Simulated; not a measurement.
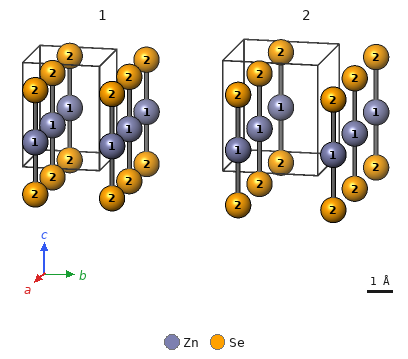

Two geometries of solid ZnSe (a generated structure, set up in P4/mmm) (coarse preliminary run), drawn at one scale. One is the start of a relaxation, the other its converged end. The picture is a ball-and-stick view of the cell of the calculation, repeated 3 × 2 × 1 with one cell outlined, seen slightly off an axis.

All numbers below come from an electronic-structure code, DFT PBE, scalar-relativistic, plane waves, PAW. Set-up: plane-wave cutoff 420 eV; k-point mesh 6 × 6 × 4; occupations gaussian; smearing width 0.1 eV; no spin polarisation; cell and atoms relaxed; force threshold 0.04 eV/Å; at most 70 steps.

> Which geometry has the lower energy?

Structure 2 is the relaxed one. The atoms keep their places relative to the cell (all moves are under 0.005 Å). The drawn cell changes as follows: a = b 3.184 → 3.949 Å (+24.0 %), c 4.329 → 4.582 Å (+5.8 %); the volume changes by +62.8 %. Near-neighbour distances that change, for instance: Se2–Se2 3.184 → 3.949 Å, Zn1–Se2 2.165 → 2.291 Å. The space group stays P4/mmm (No. 123). After 7 accepted moves (10 points after the start) the energy has fallen by 267 meV per atom. All forces vanish by symmetry, so only the cell relaxes. The pressure goes from 14.74 to −0.05 GPa. The line search rejected the trial step at point 4 of the run. At 2 points the geometry stayed and the basis and grid were re-selected for the new cell (energy shift of 9.5 meV per atom at most each time). The run took 24 s on 1 thread of Arm Neoverse V1, with other jobs on the host, peak memory 0.35 GiB.
